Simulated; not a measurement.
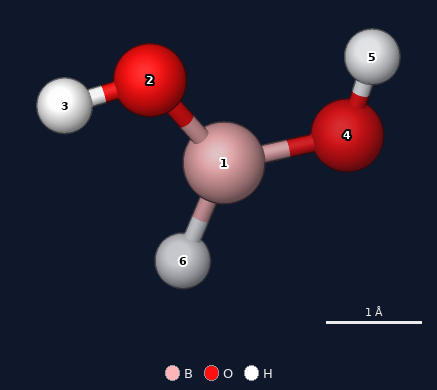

The starting structure (ball-and-stick view, seen at an oblique angle; atoms are numbered from 1 in the order of the input). Bond lengths as drawn: B–H 1.20 Å, B–O 1.34 to 1.35 Å and H–O 0.94 to 0.95 Å.

**BH$_{3}$O$_{2}$: molecular dynamics (part 1 of 6)**

System: BH$_{3}$O$_{2}$.
Method: RHF/def2-SVP.

It belongs to a series of runs on one base structure; here: dynamics from the start. Figures and captions count atoms from 1; the log counts them from 0 in places.

Input
```yaml
crystal:
  periodic: [false, false, false]
  atoms:
    - { symbol: B, position_ang: [-0.088209, -0.106977, -0.086859] }
    - { symbol: O, position_ang: [0.043904, -0.315597, 1.244108] }
    - { symbol: H, position_ang: [-0.733743, -0.147392, 1.750225] }
    - { symbol: O, position_ang: [0.963185, -0.318473, -0.897775] }
    - { symbol: H, position_ang: [1.739187, -0.608768, -0.441017] }
    - { symbol: H, position_ang: [-1.122325, 0.263907, -0.571481] }
basis:
  gaussian: { orbitals: def2-SVP }
hamiltonian:
  xc: hf
md:
  timestep: 0.25
  n_steps: 500
  ensemble: nve_milne
  temperature: 700.0
  initial_velocities: maxwell_boltzmann
  seed: 875588
```

Hardware: 1 thread of Arm Neoverse V2, 24 GiB of memory available, shared host.

Launched with:
```bash
dft run input.yaml --threads 1 --pin off --max-ram 2048MiB --backend cpu --events-out ev --progress --plain --runs-dir out
```

What the program printed
```
Engine: dft, aarch64-unknown-linux-gnu
Functional definition: HF
  exchange = exact_x
  correlation = 0
609 factors; integrals over basis functions are off by at most 3.1e-4 eV
mean field evaluation 1: about -4789.7830 eV, gradient 3.9e1 eV
mean field evaluation 2: about -4789.7854 eV, gradient 3.9e1 eV
mean field evaluation 4: about -4792.7141 eV, gradient 2.4e0 eV
mean field evaluation 8: about -4792.7341 eV, gradient 3.2e-5 eV
mean field -4792.73408206 eV, -176.1297288840 hartree, gradient 4.1e-5 eV, S^2 0.000000; 0 other end points of the search recorded, 0 dependent functions left out
the calculation of the forces begins
reference -4792.73408206 eV, -176.1297288840 hartree; 12, 12 occupied and 45, 45 virtual orbitals, 609 factors
md step     0: t =     0.00 fs  T =   700.0 K  F+E_penalty+E_count = -4792.73408206 eV  E_kin = 0.361928 eV  conserved = -4792.37215407 eV  (23 SCF iters)
these checks for a lower state are left out or cut short: starts, cluster_reference, orbital_swaps, neighbouring_geometries, increment
609 factors; integrals over basis functions are off by at most 3.1e-4 eV
mean field -4792.72776274 eV, -176.1294966530 hartree, gradient 3.9e-5 eV, S^2 0.000000; 0 other end points of the search recorded, 0 dependent functions left out
the calculation of the forces begins
reference -4792.72776274 eV, -176.1294966530 hartree; 12, 12 occupied and 45, 45 virtual orbitals, 609 factors
md step     1: t =     0.25 fs  T =   688.0 K  F+E_penalty+E_count = -4792.72776274 eV  E_kin = 0.355709 eV  conserved = -4792.37205397 eV  (23 SCF iters)
[... from here on the SCF iterations and repeated set-up lines of each step are left out, up to the last step ...]
md step     2: t =     0.50 fs  T =   653.7 K  F+E_penalty+E_count = -4792.71014377 eV  E_kin = 0.337972 eV  conserved = -4792.37217211 eV  (23 SCF iters)
md step     3: t =     0.75 fs  T =   602.8 K  F+E_penalty+E_count = -4792.68386872 eV  E_kin = 0.311683 eV  conserved = -4792.37218559 eV  (23 SCF iters)
md step     4: t =     1.00 fs  T =   541.9 K  F+E_penalty+E_count = -4792.65233836 eV  E_kin = 0.280165 eV  conserved = -4792.37217369 eV  (23 SCF iters)
md step     5: t =     1.25 fs  T =   477.8 K  F+E_penalty+E_count = -4792.61921710 eV  E_kin = 0.247045 eV  conserved = -4792.37217180 eV  (23 SCF iters)
md step     6: t =     1.50 fs  T =   417.4 K  F+E_penalty+E_count = -4792.58800804 eV  E_kin = 0.215825 eV  conserved = -4792.37218267 eV  (23 SCF iters)
md step     7: t =     1.75 fs  T =   366.6 K  F+E_penalty+E_count = -4792.56171392 eV  E_kin = 0.189538 eV  conserved = -4792.37217564 eV  (24 SCF iters)
md step     8: t =     2.00 fs  T =   329.6 K  F+E_penalty+E_count = -4792.54261275 eV  E_kin = 0.170438 eV  conserved = -4792.37217483 eV  (24 SCF iters)
md step     9: t =     2.25 fs  T =   309.3 K  F+E_penalty+E_count = -4792.53209633 eV  E_kin = 0.159918 eV  conserved = -4792.37217790 eV  (24 SCF iters)
md step    10: t =     2.50 fs  T =   306.3 K  F+E_penalty+E_count = -4792.53057065 eV  E_kin = 0.158393 eV  conserved = -4792.37217760 eV  (23 SCF iters)
md step    11: t =     2.75 fs  T =   319.6 K  F+E_penalty+E_count = -4792.53744353 eV  E_kin = 0.165265 eV  conserved = -4792.37217811 eV  (24 SCF iters)
md step    12: t =     3.00 fs  T =   346.2 K  F+E_penalty+E_count = -4792.55115280 eV  E_kin = 0.178980 eV  conserved = -4792.37217308 eV  (24 SCF iters)
md step    13: t =     3.25 fs  T =   381.2 K  F+E_penalty+E_count = -4792.56926498 eV  E_kin = 0.197085 eV  conserved = -4792.37217968 eV  (23 SCF iters)
md step    14: t =     3.50 fs  T =   418.7 K  F+E_penalty+E_count = -4792.58868276 eV  E_kin = 0.216502 eV  conserved = -4792.37218105 eV  (23 SCF iters)
md step    15: t =     3.75 fs  T =   452.1 K  F+E_penalty+E_count = -4792.60593453 eV  E_kin = 0.233765 eV  conserved = -4792.37216937 eV  (23 SCF iters)
md step    16: t =     4.00 fs  T =   474.6 K  F+E_penalty+E_count = -4792.61757476 eV  E_kin = 0.245394 eV  conserved = -4792.37218091 eV  (23 SCF iters)
md step    17: t =     4.25 fs  T =   480.6 K  F+E_penalty+E_count = -4792.62069472 eV  E_kin = 0.248512 eV  conserved = -4792.37218286 eV  (23 SCF iters)
md step    18: t =     4.50 fs  T =   466.7 K  F+E_penalty+E_count = -4792.61346524 eV  E_kin = 0.241297 eV  conserved = -4792.37216859 eV  (23 SCF iters)
md step    19: t =     4.75 fs  T =   432.2 K  F+E_penalty+E_count = -4792.59564073 eV  E_kin = 0.223458 eV  conserved = -4792.37218249 eV  (25 SCF iters)
md step    20: t =     5.00 fs  T =   380.4 K  F+E_penalty+E_count = -4792.56887752 eV  E_kin = 0.196692 eV  conserved = -4792.37218539 eV  (23 SCF iters)
md step    21: t =     5.25 fs  T =   318.2 K  F+E_penalty+E_count = -4792.53671073 eV  E_kin = 0.164536 eV  conserved = -4792.37217453 eV  (23 SCF iters)
md step    22: t =     5.50 fs  T =   255.1 K  F+E_penalty+E_count = -4792.50409188 eV  E_kin = 0.131905 eV  conserved = -4792.37218648 eV  (23 SCF iters)
md step    23: t =     5.75 fs  T =   201.7 K  F+E_penalty+E_count = -4792.47646055 eV  E_kin = 0.104271 eV  conserved = -4792.37218927 eV  (23 SCF iters)
md step    24: t =     6.00 fs  T =   167.0 K  F+E_penalty+E_count = -4792.45855178 eV  E_kin = 0.086367 eV  conserved = -4792.37218490 eV  (24 SCF iters)
md step    25: t =     6.25 fs  T =   156.8 K  F+E_penalty+E_count = -4792.45325862 eV  E_kin = 0.081071 eV  conserved = -4792.37218789 eV  (24 SCF iters)
md step    26: t =     6.50 fs  T =   171.5 K  F+E_penalty+E_count = -4792.46088132 eV  E_kin = 0.088694 eV  conserved = -4792.37218732 eV  (23 SCF iters)
md step    27: t =     6.75 fs  T =   206.7 K  F+E_penalty+E_count = -4792.47907422 eV  E_kin = 0.106886 eV  conserved = -4792.37218866 eV  (23 SCF iters)
md step    28: t =     7.00 fs  T =   254.0 K  F+E_penalty+E_count = -4792.50348491 eV  E_kin = 0.131305 eV  conserved = -4792.37218012 eV  (23 SCF iters)
md step    29: t =     7.25 fs  T =   303.0 K  F+E_penalty+E_count = -4792.52883332 eV  E_kin = 0.156656 eV  conserved = -4792.37217734 eV  (23 SCF iters)
md step    30: t =     7.50 fs  T =   344.1 K  F+E_penalty+E_count = -4792.55012155 eV  E_kin = 0.177936 eV  conserved = -4792.37218527 eV  (23 SCF iters)
md step    31: t =     7.75 fs  T =   370.2 K  F+E_penalty+E_count = -4792.56360342 eV  E_kin = 0.191431 eV  conserved = -4792.37217199 eV  (23 SCF iters)
md step    32: t =     8.00 fs  T =   377.4 K  F+E_penalty+E_count = -4792.56731488 eV  E_kin = 0.195144 eV  conserved = -4792.37217125 eV  (23 SCF iters)
md step    33: t =     8.25 fs  T =   365.5 K  F+E_penalty+E_count = -4792.56116821 eV  E_kin = 0.188984 eV  conserved = -4792.37218389 eV  (23 SCF iters)
md step    34: t =     8.50 fs  T =   337.5 K  F+E_penalty+E_count = -4792.54668226 eV  E_kin = 0.174511 eV  conserved = -4792.37217133 eV  (23 SCF iters)
md step    35: t =     8.75 fs  T =   298.5 K  F+E_penalty+E_count = -4792.52651651 eV  E_kin = 0.154345 eV  conserved = -4792.37217200 eV  (23 SCF iters)
md step    36: t =     9.00 fs  T =   254.8 K  F+E_penalty+E_count = -4792.50394151 eV  E_kin = 0.131759 eV  conserved = -4792.37218294 eV  (23 SCF iters)
md step    37: t =     9.25 fs  T =   213.1 K  F+E_penalty+E_count = -4792.48233857 eV  E_kin = 0.110165 eV  conserved = -4792.37217356 eV  (24 SCF iters)
md step    38: t =     9.50 fs  T =   179.2 K  F+E_penalty+E_count = -4792.46480302 eV  E_kin = 0.092629 eV  conserved = -4792.37217396 eV  (24 SCF iters)
md step    39: t =     9.75 fs  T =   157.9 K  F+E_penalty+E_count = -4792.45383814 eV  E_kin = 0.081659 eV  conserved = -4792.37217937 eV  (24 SCF iters)
md step    40: t =    10.00 fs  T =   152.7 K  F+E_penalty+E_count = -4792.45114356 eV  E_kin = 0.078968 eV  conserved = -4792.37217589 eV  (24 SCF iters)
md step    41: t =    10.25 fs  T =   165.0 K  F+E_penalty+E_count = -4792.45750661 eV  E_kin = 0.085331 eV  conserved = -4792.37217605 eV  (25 SCF iters)
md step    42: t =    10.50 fs  T =   194.5 K  F+E_penalty+E_count = -4792.47274128 eV  E_kin = 0.100566 eV  conserved = -4792.37217487 eV  (24 SCF iters)
md step    43: t =    10.75 fs  T =   238.9 K  F+E_penalty+E_count = -4792.49568777 eV  E_kin = 0.123509 eV  conserved = -4792.37217855 eV  (24 SCF iters)
md step    44: t =    11.00 fs  T =   294.2 K  F+E_penalty+E_count = -4792.52429105 eV  E_kin = 0.152113 eV  conserved = -4792.37217824 eV  (23 SCF iters)
md step    45: t =    11.25 fs  T =   355.0 K  F+E_penalty+E_count = -4792.55572416 eV  E_kin = 0.183553 eV  conserved = -4792.37217082 eV  (23 SCF iters)
md step    46: t =    11.50 fs  T =   414.7 K  F+E_penalty+E_count = -4792.58659703 eV  E_kin = 0.214416 eV  conserved = -4792.37218096 eV  (23 SCF iters)
md step    47: t =    11.75 fs  T =   466.3 K  F+E_penalty+E_count = -4792.61327498 eV  E_kin = 0.241095 eV  conserved = -4792.37218008 eV  (23 SCF iters)
md step    48: t =    12.00 fs  T =   503.1 K  F+E_penalty+E_count = -4792.63228141 eV  E_kin = 0.260113 eV  conserved = -4792.37216845 eV  (23 SCF iters)
md step    49: t =    12.25 fs  T =   519.5 K  F+E_penalty+E_count = -4792.64079382 eV  E_kin = 0.268611 eV  conserved = -4792.37218244 eV  (23 SCF iters)
md step    50: t =    12.50 fs  T =   512.5 K  F+E_penalty+E_count = -4792.63718189 eV  E_kin = 0.265000 eV  conserved = -4792.37218163 eV  (23 SCF iters)
md step    51: t =    12.75 fs  T =   482.2 K  F+E_penalty+E_count = -4792.62147774 eV  E_kin = 0.249308 eV  conserved = -4792.37217019 eV  (23 SCF iters)
md step    52: t =    13.00 fs  T =   432.2 K  F+E_penalty+E_count = -4792.59565965 eV  E_kin = 0.223475 eV  conserved = -4792.37218485 eV  (23 SCF iters)
md step    53: t =    13.25 fs  T =   370.2 K  F+E_penalty+E_count = -4792.56358097 eV  E_kin = 0.191396 eV  conserved = -4792.37218542 eV  (23 SCF iters)
md step    54: t =    13.50 fs  T =   306.1 K  F+E_penalty+E_count = -4792.53045651 eV  E_kin = 0.158278 eV  conserved = -4792.37217894 eV  (23 SCF iters)
md step    55: t =    13.75 fs  T =   250.9 K  F+E_penalty+E_count = -4792.50192296 eV  E_kin = 0.129734 eV  conserved = -4792.37218856 eV  (23 SCF iters)
md step    56: t =    14.00 fs  T =   214.0 K  F+E_penalty+E_count = -4792.48282468 eV  E_kin = 0.110635 eV  conserved = -4792.37218930 eV  (24 SCF iters)
md step    57: t =    14.25 fs  T =   201.0 K  F+E_penalty+E_count = -4792.47609407 eV  E_kin = 0.103906 eV  conserved = -4792.37218824 eV  (24 SCF iters)
md step    58: t =    14.50 fs  T =   212.5 K  F+E_penalty+E_count = -4792.48206365 eV  E_kin = 0.109877 eV  conserved = -4792.37218618 eV  (24 SCF iters)
md step    59: t =    14.75 fs  T =   244.2 K  F+E_penalty+E_count = -4792.49842331 eV  E_kin = 0.126238 eV  conserved = -4792.37218499 eV  (24 SCF iters)
md step    60: t =    15.00 fs  T =   287.6 K  F+E_penalty+E_count = -4792.52087956 eV  E_kin = 0.148691 eV  conserved = -4792.37218829 eV  (23 SCF iters)
md step    61: t =    15.25 fs  T =   332.8 K  F+E_penalty+E_count = -4792.54424691 eV  E_kin = 0.172071 eV  conserved = -4792.37217603 eV  (23 SCF iters)
md step    62: t =    15.50 fs  T =   370.2 K  F+E_penalty+E_count = -4792.56360833 eV  E_kin = 0.191432 eV  conserved = -4792.37217593 eV  (23 SCF iters)
md step    63: t =    15.75 fs  T =   392.8 K  F+E_penalty+E_count = -4792.57526150 eV  E_kin = 0.203077 eV  conserved = -4792.37218479 eV  (25 SCF iters)
md step    64: t =    16.00 fs  T =   396.6 K  F+E_penalty+E_count = -4792.57723438 eV  E_kin = 0.205064 eV  conserved = -4792.37217038 eV  (23 SCF iters)
md step    65: t =    16.25 fs  T =   381.4 K  F+E_penalty+E_count = -4792.56936316 eV  E_kin = 0.197190 eV  conserved = -4792.37217319 eV  (23 SCF iters)
md step    66: t =    16.50 fs  T =   349.8 K  F+E_penalty+E_count = -4792.55304130 eV  E_kin = 0.180857 eV  conserved = -4792.37218399 eV  (23 SCF iters)
md step    67: t =    16.75 fs  T =   306.7 K  F+E_penalty+E_count = -4792.53076896 eV  E_kin = 0.158597 eV  conserved = -4792.37217161 eV  (23 SCF iters)
md step    68: t =    17.00 fs  T =   258.2 K  F+E_penalty+E_count = -4792.50565529 eV  E_kin = 0.133481 eV  conserved = -4792.37217448 eV  (23 SCF iters)
md step    69: t =    17.25 fs  T =   210.4 K  F+E_penalty+E_count = -4792.48094832 eV  E_kin = 0.108766 eV  conserved = -4792.37218197 eV  (23 SCF iters)
md step    70: t =    17.50 fs  T =   169.2 K  F+E_penalty+E_count = -4792.45964527 eV  E_kin = 0.087471 eV  conserved = -4792.37217436 eV  (24 SCF iters)
md step    71: t =    17.75 fs  T =   139.3 K  F+E_penalty+E_count = -4792.44421725 eV  E_kin = 0.072041 eV  conserved = -4792.37217575 eV  (23 SCF iters)
md step    72: t =    18.00 fs  T =   124.2 K  F+E_penalty+E_count = -4792.43640593 eV  E_kin = 0.064228 eV  conserved = -4792.37217774 eV  (24 SCF iters)
md step    73: t =    18.25 fs  T =   125.6 K  F+E_penalty+E_count = -4792.43709959 eV  E_kin = 0.064922 eV  conserved = -4792.37217727 eV  (23 SCF iters)
md step    74: t =    18.50 fs  T =   143.3 K  F+E_penalty+E_count = -4792.44629079 eV  E_kin = 0.074114 eV  conserved = -4792.37217695 eV  (24 SCF iters)
md step    75: t =    18.75 fs  T =   175.8 K  F+E_penalty+E_count = -4792.46306785 eV  E_kin = 0.090894 eV  conserved = -4792.37217343 eV  (24 SCF iters)
md step    76: t =    19.00 fs  T =   219.5 K  F+E_penalty+E_count = -4792.48567021 eV  E_kin = 0.113490 eV  conserved = -4792.37218046 eV  (24 SCF iters)
md step    77: t =    19.25 fs  T =   269.7 K  F+E_penalty+E_count = -4792.51162633 eV  E_kin = 0.139448 eV  conserved = -4792.37217830 eV  (23 SCF iters)
md step    78: t =    19.50 fs  T =   320.6 K  F+E_penalty+E_count = -4792.53794907 eV  E_kin = 0.165779 eV  conserved = -4792.37217001 eV  (23 SCF iters)
md step    79: t =    19.75 fs  T =   366.0 K  F+E_penalty+E_count = -4792.56143317 eV  E_kin = 0.189250 eV  conserved = -4792.37218268 eV  (23 SCF iters)
md step    80: t =    20.00 fs  T =   400.1 K  F+E_penalty+E_count = -4792.57905592 eV  E_kin = 0.206877 eV  conserved = -4792.37217912 eV  (23 SCF iters)
md step    81: t =    20.25 fs  T =   418.3 K  F+E_penalty+E_count = -4792.58843741 eV  E_kin = 0.216269 eV  conserved = -4792.37216876 eV  (23 SCF iters)
md step    82: t =    20.50 fs  T =   418.0 K  F+E_penalty+E_count = -4792.58833096 eV  E_kin = 0.216147 eV  conserved = -4792.37218409 eV  (23 SCF iters)
md step    83: t =    20.75 fs  T =   400.1 K  F+E_penalty+E_count = -4792.57903232 eV  E_kin = 0.206851 eV  conserved = -4792.37218088 eV  (23 SCF iters)
md step    84: t =    21.00 fs  T =   368.3 K  F+E_penalty+E_count = -4792.56258028 eV  E_kin = 0.190407 eV  conserved = -4792.37217295 eV  (23 SCF iters)
md step    85: t =    21.25 fs  T =   329.6 K  F+E_penalty+E_count = -4792.54262772 eV  E_kin = 0.170441 eV  conserved = -4792.37218651 eV  (25 SCF iters)
md step    86: t =    21.50 fs  T =   293.4 K  F+E_penalty+E_count = -4792.52388524 eV  E_kin = 0.151700 eV  conserved = -4792.37218531 eV  (23 SCF iters)
md step    87: t =    21.75 fs  T =   268.9 K  F+E_penalty+E_count = -4792.51121219 eV  E_kin = 0.139030 eV  conserved = -4792.37218262 eV  (23 SCF iters)
md step    88: t =    22.00 fs  T =   263.7 K  F+E_penalty+E_count = -4792.50853013 eV  E_kin = 0.136342 eV  conserved = -4792.37218766 eV  (23 SCF iters)
md step    89: t =    22.25 fs  T =   281.7 K  F+E_penalty+E_count = -4792.51783577 eV  E_kin = 0.145649 eV  conserved = -4792.37218724 eV  (23 SCF iters)
md step    90: t =    22.50 fs  T =   322.0 K  F+E_penalty+E_count = -4792.53867393 eV  E_kin = 0.166485 eV  conserved = -4792.37218884 eV  (23 SCF iters)
md step    91: t =    22.75 fs  T =   379.1 K  F+E_penalty+E_count = -4792.56821626 eV  E_kin = 0.196035 eV  conserved = -4792.37218104 eV  (23 SCF iters)
md step    92: t =    23.00 fs  T =   444.3 K  F+E_penalty+E_count = -4792.60190905 eV  E_kin = 0.229728 eV  conserved = -4792.37218118 eV  (23 SCF iters)
md step    93: t =    23.25 fs  T =   507.4 K  F+E_penalty+E_count = -4792.63451891 eV  E_kin = 0.262332 eV  conserved = -4792.37218708 eV  (23 SCF iters)
md step    94: t =    23.50 fs  T =   559.0 K  F+E_penalty+E_count = -4792.66121677 eV  E_kin = 0.289045 eV  conserved = -4792.37217147 eV  (23 SCF iters)
md step    95: t =    23.75 fs  T =   592.3 K  F+E_penalty+E_count = -4792.67842406 eV  E_kin = 0.306249 eV  conserved = -4792.37217474 eV  (23 SCF iters)
md step    96: t =    24.00 fs  T =   603.6 K  F+E_penalty+E_count = -4792.68429078 eV  E_kin = 0.312106 eV  conserved = -4792.37218503 eV  (23 SCF iters)
md step    97: t =    24.25 fs  T =   593.0 K  F+E_penalty+E_count = -4792.67875929 eV  E_kin = 0.306590 eV  conserved = -4792.37216887 eV  (23 SCF iters)
md step    98: t =    24.50 fs  T =   563.1 K  F+E_penalty+E_count = -4792.66331942 eV  E_kin = 0.291145 eV  conserved = -4792.37217405 eV  (23 SCF iters)
md step    99: t =    24.75 fs  T =   519.1 K  F+E_penalty+E_count = -4792.64058098 eV  E_kin = 0.268397 eV  conserved = -4792.37218429 eV  (23 SCF iters)
md step   100: t =    25.00 fs  T =   467.3 K  F+E_penalty+E_count = -4792.61378063 eV  E_kin = 0.241609 eV  conserved = -4792.37217139 eV  (23 SCF iters)
md step   101: t =    25.25 fs  T =   414.2 K  F+E_penalty+E_count = -4792.58632943 eV  E_kin = 0.214154 eV  conserved = -4792.37217509 eV  (23 SCF iters)
md step   102: t =    25.50 fs  T =   366.0 K  F+E_penalty+E_count = -4792.56142064 eV  E_kin = 0.189239 eV  conserved = -4792.37218145 eV  (23 SCF iters)
md step   103: t =    25.75 fs  T =   327.9 K  F+E_penalty+E_count = -4792.54173005 eV  E_kin = 0.169555 eV  conserved = -4792.37217500 eV  (24 SCF iters)
md step   104: t =    26.00 fs  T =   303.7 K  F+E_penalty+E_count = -4792.52921991 eV  E_kin = 0.157044 eV  conserved = -4792.37217581 eV  (24 SCF iters)
md step   105: t =    26.25 fs  T =   295.6 K  F+E_penalty+E_count = -4792.52499378 eV  E_kin = 0.152817 eV  conserved = -4792.37217701 eV  (24 SCF iters)
md step   106: t =    26.50 fs  T =   303.7 K  F+E_penalty+E_count = -4792.52922279 eV  E_kin = 0.157044 eV  conserved = -4792.37217904 eV  (23 SCF iters)
md step   107: t =    26.75 fs  T =   326.8 K  F+E_penalty+E_count = -4792.54114686 eV  E_kin = 0.168970 eV  conserved = -4792.37217669 eV  (25 SCF iters)
md step   108: t =    27.00 fs  T =   361.6 K  F+E_penalty+E_count = -4792.55910979 eV  E_kin = 0.186937 eV  conserved = -4792.37217272 eV  (23 SCF iters)
md step   109: t =    27.25 fs  T =   403.2 K  F+E_penalty+E_count = -4792.58067595 eV  E_kin = 0.208493 eV  conserved = -4792.37218292 eV  (23 SCF iters)
md step   110: t =    27.50 fs  T =   446.1 K  F+E_penalty+E_count = -4792.60284387 eV  E_kin = 0.230666 eV  conserved = -4792.37217755 eV  (23 SCF iters)
md step   111: t =    27.75 fs  T =   483.8 K  F+E_penalty+E_count = -4792.62233451 eV  E_kin = 0.250165 eV  conserved = -4792.37216947 eV  (23 SCF iters)
md step   112: t =    28.00 fs  T =   510.2 K  F+E_penalty+E_count = -4792.63599154 eV  E_kin = 0.263806 eV  conserved = -4792.37218545 eV  (23 SCF iters)
md step   113: t =    28.25 fs  T =   520.4 K  F+E_penalty+E_count = -4792.64126545 eV  E_kin = 0.269087 eV  conserved = -4792.37217841 eV  (23 SCF iters)
md step   114: t =    28.50 fs  T =   511.6 K  F+E_penalty+E_count = -4792.63670888 eV  E_kin = 0.264540 eV  conserved = -4792.37216911 eV  (23 SCF iters)
md step   115: t =    28.75 fs  T =   484.0 K  F+E_penalty+E_count = -4792.62240905 eV  E_kin = 0.250222 eV  conserved = -4792.37218728 eV  (23 SCF iters)
md step   116: t =    29.00 fs  T =   441.0 K  F+E_penalty+E_count = -4792.60021196 eV  E_kin = 0.228030 eV  conserved = -4792.37218151 eV  (23 SCF iters)
md step   117: t =    29.25 fs  T =   389.6 K  F+E_penalty+E_count = -4792.57361701 eV  E_kin = 0.201442 eV  conserved = -4792.37217479 eV  (23 SCF iters)
md step   118: t =    29.50 fs  T =   338.6 K  F+E_penalty+E_count = -4792.54726672 eV  E_kin = 0.175077 eV  conserved = -4792.37218980 eV  (23 SCF iters)
md step   119: t =    29.75 fs  T =   297.6 K  F+E_penalty+E_count = -4792.52604727 eV  E_kin = 0.153860 eV  conserved = -4792.37218687 eV  (23 SCF iters)
md step   120: t =    30.00 fs  T =   274.3 K  F+E_penalty+E_count = -4792.51401770 eV  E_kin = 0.141834 eV  conserved = -4792.37218367 eV  (23 SCF iters)
md step   121: t =    30.25 fs  T =   273.2 K  F+E_penalty+E_count = -4792.51343232 eV  E_kin = 0.141244 eV  conserved = -4792.37218832 eV  (23 SCF iters)
md step   122: t =    30.50 fs  T =   293.9 K  F+E_penalty+E_count = -4792.52415337 eV  E_kin = 0.151966 eV  conserved = -4792.37218732 eV  (23 SCF iters)
md step   123: t =    30.75 fs  T =   331.7 K  F+E_penalty+E_count = -4792.54369546 eV  E_kin = 0.171509 eV  conserved = -4792.37218621 eV  (23 SCF iters)
md step   124: t =    31.00 fs  T =   378.4 K  F+E_penalty+E_count = -4792.56784649 eV  E_kin = 0.195668 eV  conserved = -4792.37217872 eV  (23 SCF iters)
```

The run behind this (6 atoms in its input) took 2.6 min (wall time) on one thread of Arm Neoverse V2. The machine was shared, and the program was a development build.
